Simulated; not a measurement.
# Pair distribution of amorphous Zn₀.₆₇Hg₀.₃₃Se₀.₆₃S₀.₃₇

Amorphous Zn₀.₆₇Hg₀.₃₃Se₀.₆₃S₀.₃₇ at 6.05 g/cm³. The cell comes from a melt at 2500 K, run with the Stillinger–Weber potential of Zhou and co-workers (2013) and cooled to 500 K at 100 K/ps; the structure is a snapshot at 500 K. The density is an input, not a result. g(r) compares the number of pairs at each distance with that of a uniform spread of atoms, here smoothed by 0.05 Å. Other pairs aren't drawn.

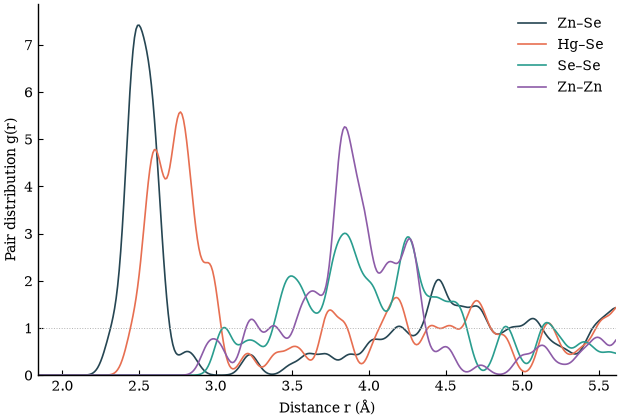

The Zn–Se bonds average 2.53 Å, with a spread of 0.10 Å. Any cutoff between 2.85 and 3.21 Å counts the same neighbours: 2.05 for each Zn atom on average. Its S neighbours aren't counted here. The Hg–Se bonds average 2.74 Å, with a spread of 0.14 Å. Any cutoff between 3.01 and 3.20 Å counts the same neighbours: 2.70 for each Hg atom on average. Its S neighbours aren't counted here. The curves end at 5.6 Å, half the width of the periodic box.

Unless a measurement is named, the values are calculated.

Measured cost: 15 s on 8 threads of Arm Neoverse V1, shared host (SCF, PBE, Zn20Hg10Se19S11, 60 atoms, k-mesh 1×1×1, cutoff 420 eV).
